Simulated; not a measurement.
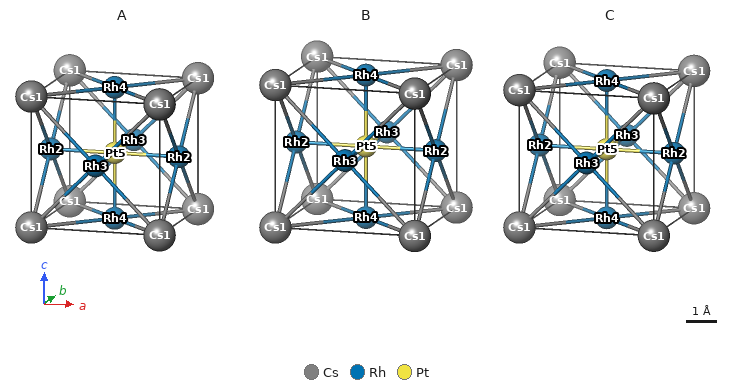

3 geometries from one relaxation of crystalline CsPtRh$_{3}$ (built on the cubic perovskite type) (coarse preliminary run), in shuffled order. Style: ball-and-stick. Shown: the cell of the calculation, slightly off an axis.

Case: cubic perovskite type (Pm-3m, No. 221).

Level of theory: DFT PBE, scalar-relativistic, plane waves, PAW. Set-up: plane-wave cutoff 420 eV; k-point mesh 4 × 4 × 4; occupations gaussian; smearing width 0.1 eV; no spin polarisation; cell and atoms relaxed; force threshold 0.04 eV/Å; at most 70 steps.

Put them in the order of the run, from the start to the converged end.

Answer. A, C, B. They are steps 0, 1, 7, at +485 meV per atom, +80.6 meV per atom relative to the last. The atoms keep their places relative to the cell (all moves are under 0.005 Å). Cell: a = b = c 4.547 → 4.946 Å (+8.8 %). Volume +28.7 %. Some distances before and after: Cs1–Rh2 3.215 → 3.497 Å, Rh2–Pt5 2.273 → 2.473 Å. The space group stays Pm-3m (No. 221). Over 5 accepted moves (7 points after the start) the energy falls by 485 meV per atom. All forces vanish by symmetry, so only the cell relaxes. The pressure goes from 37.00 to 0.04 GPa. At 2 points the geometry stayed and the basis and grid were re-selected for the new cell (energy shift of 5.6 meV per atom at most each time).

Time and hardware: the PBE cell relaxation behind this (5 atoms in its input) needed 26 s on one thread of Arm Neoverse V1, with a peak memory of 0.41 GiB. The command was `dft run input.yaml --threads 1 --pin off --max-ram 2560MiB --backend cpu --events-out ev --progress --plain --runs-dir out`. The host was shared, and the program was a development build.
